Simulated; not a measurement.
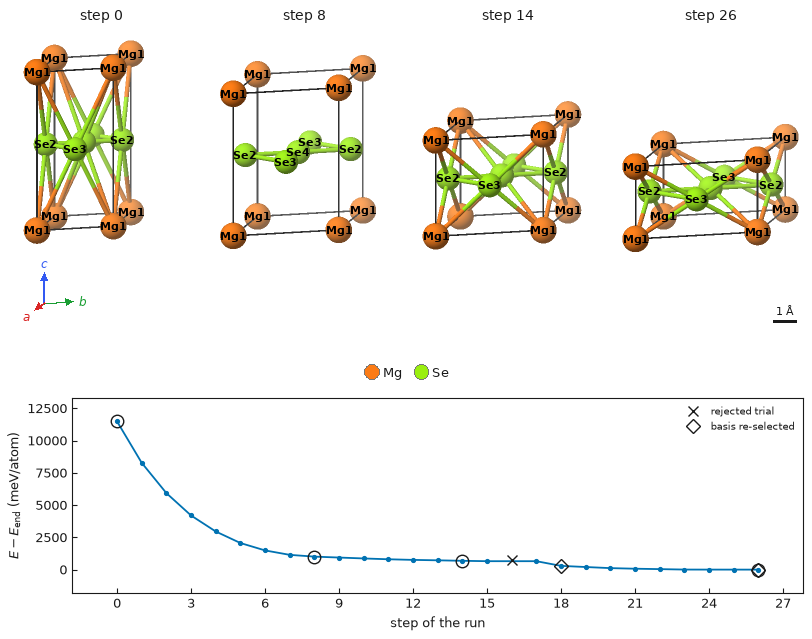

Frames of a relaxation of crystalline MgSe3 (a generated structure, set up in P6/mmm) (coarse preliminary run), marked on the history of the run. Style: ball-and-stick. Shown: the cell of the calculation, slightly off an axis.

Method: DFT PBE, scalar-relativistic, plane waves, PAW. (plane-wave cutoff 420 eV; k-point mesh 6 × 6 × 4; occupations gaussian; smearing width 0.1 eV; no spin polarisation; cell and atoms relaxed; force threshold 0.04 eV/Å; at most 70 steps)

Question: What happens along the run?

Answer: No atom moves by more than 0.005 Å relative to the cell. The drawn cell changes as follows: a = b 3.527 → 5.630 Å (+59.6 %), c 7.095 → 3.240 Å (−54.3 %); the volume changes by +16.4 %. Near-neighbour distances that change, for instance: Se2–Se2 7.095 → 3.240 Å, Se2–Se3 3.054 → 4.876 Å, Se2–Se3 (another image) 1.763 → 2.815 Å, Mg1–Se2 3.962 → 3.248 Å. The space group stays P6/mmm (No. 191). After 23 accepted moves (26 points after the start) the energy has fallen by 11482 meV per atom. All forces vanish by symmetry, so only the cell relaxes. The pressure goes from 212.97 to 0.17 GPa. The line search rejected the trial step at point 16 of the run, counted from 0. At 2 points the geometry stayed and the basis and grid were re-selected for the new cell (energy shift of 362 meV per atom at most each time). Cost: 3.2 min on 1 thread of Arm Neoverse N1, with other jobs on the host, peak memory 0.35 GiB. Energy changes below include the shifts from bases selected anew. From step 0 to 8: volume +70.8 %, energy −10474 meV per atom. From step 8 to 14: volume −29.9 %, energy −324 meV per atom. From step 14 to 26: volume −2.8 %, energy −683 meV per atom.

```tsv
step	E − E(0), meV/atom	pressure, GPa	volume, Å³/atom	note
0	0.00	212.97	19.105	
1	-3207.48	148.57	21.003	
2	-5552.72	103.98	22.984	
3	-7286.49	71.14	24.973	
4	-8525.28	50.17	27.091	
5	-9419.79	31.80	29.114	
6	-9993.17	18.61	31.189	
7	-10336.97	7.21	32.719	
8	-10474.48	0.41	32.628	
9	-10545.56	-1.26	31.322	
10	-10616.07	-1.80	29.755	
11	-10679.41	-1.97	28.113	
12	-10727.78	-1.25	26.327	
13	-10760.06	0.15	24.544	
14	-10798.47	0.92	22.884	
15	-10827.91	1.10	21.262	
16	-10732.93	-13.96	23.378	rejected
17	-10828.53	0.04	21.257	
18	-11190.68	15.08	21.257	same geometry, new basis
19	-11279.55	10.89	21.937	
20	-11365.33	5.56	23.167	
21	-11410.96	1.36	24.261	
22	-11442.47	-0.25	24.007	
23	-11476.99	-0.19	22.590	
24	-11479.59	-0.15	22.471	
25	-11480.94	0.09	22.235	
26	-11481.63	0.17	22.235	same geometry, new basis
```
